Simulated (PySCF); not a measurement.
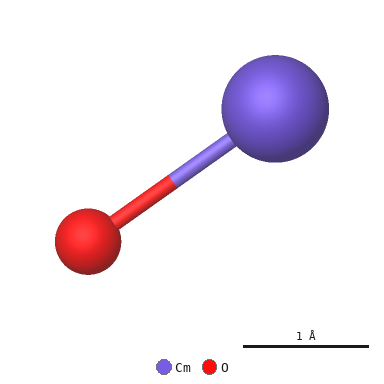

A diatomic species, drawn at its r2SCAN/ANO-RCC-VDZP (UKS) bond length. State: neutral, multiplicity 9. Singly occupied orbitals: π↑↑ δ↑↑ φ↑↑ σ↑↑. Program: PySCF 2.14.0; spin-free X2C-1e, Gaussian nucleus.

Give the equilibrium distance, the harmonic wavenumber and the dissociation energy to ground-configuration atoms with CCSD(T)/ANO-RCC-VDZP (ROHF); MP2/ANO-RCC-VDZP (ROHF); PBE/ANO-RCC-VDZP (UKS); SCS-MP2/ANO-RCC-VDZP (ROHF); r2SCAN/ANO-RCC-VDZP (UKS).

The species is CmO.

| level | r_e (Å) | ω_e (cm⁻¹) | D_e (eV) |
| --- | --- | --- | --- |
| CCSD(T)/ANO-RCC-VDZP (ROHF) | 1.861 | 806 | 6.63 |
| MP2/ANO-RCC-VDZP (ROHF) | 1.851 | 820 | 7.45 |
| PBE/ANO-RCC-VDZP (UKS) | 1.849 | 808 | 7.99 |
| SCS-MP2/ANO-RCC-VDZP (ROHF) | 1.859 | 812 | 6.93 |
| r2SCAN/ANO-RCC-VDZP (UKS) | 1.843 | 827 | 7.60 |
